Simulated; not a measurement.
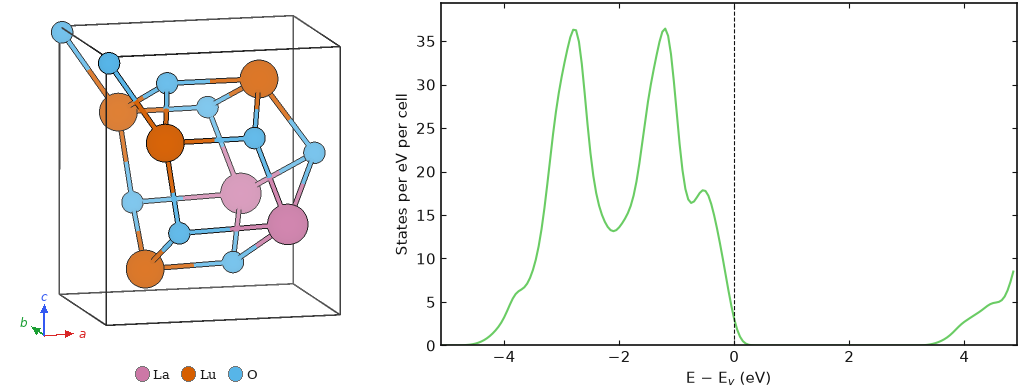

Density of states, beside the structure. Energies are counted from the top of the valence band. The curve is built from the levels of the k mesh with Gaussians 0.3 eV wide, which also blur the band edges.

Structure: LaLu$_{3}$O$_{6}$, space group Pm, 10 atoms in the cell, A-type host type.

DFT, PBE with spin-orbit coupling, plane waves, PAW, 4×8×4 k mesh, 420 eV cutoff.

Metal or insulator, going by the density of states?

There is a gap; over the k points computed it is 3.49 eV.

How wide is the upper valence band?

The upper group of valence states starts about 4.5 eV under the valence-band top, with a gap beneath it; it holds about 78 electrons a cell.

Time and hardware: the run behind this (10 atoms in its input) took 8.9 s on one NVIDIA H100 GPU, with 2 threads of AMD EPYC 7R13 (Zen 3). The machine was shared with other jobs. The program was a development build.
